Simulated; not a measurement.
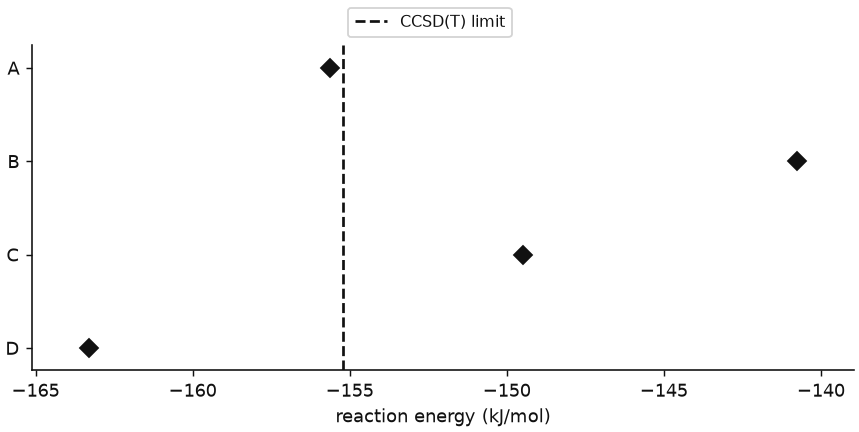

Electronic reaction energy of C₃H₅BF₂ (FB(F)C1CC1) + C₃H₆O (OC1CC1) → BHOF₂ (OB(F)F) + C₆H₁₀ (C1CC1C1CC1) (SMILES in brackets) at several levels (functionals in def2-TZVPP unless a basis is named), isolated molecules at PBE0-D4 triple-zeta geometries, minima by their frequencies, no zero-point or thermal terms. The line is frozen-core CCSD(T) at the basis limit (MP2 extrapolated from triple and quadruple zeta, plus CCSD(T) less MP2 in a smaller set). RPA holds a correlation term that converges slowly with the basis, so part of the distance to the limit is basis error. The distance of CCSD(T)/def2-TZVPP and MP2/def2-TZVPP to the limit includes basis error.

### The letters stand for CCSD(T)/def2-TZVPP, MP2/def2-TZVPP, PBE and RPA. Which is which?

A: CCSD(T)/def2-TZVPP (−155.6 kJ/mol); B: PBE (−140.7 kJ/mol); C: RPA (−149.5 kJ/mol); D: MP2/def2-TZVPP (−163.3 kJ/mol).

Known limits of this run: one conformer of each flexible molecule.
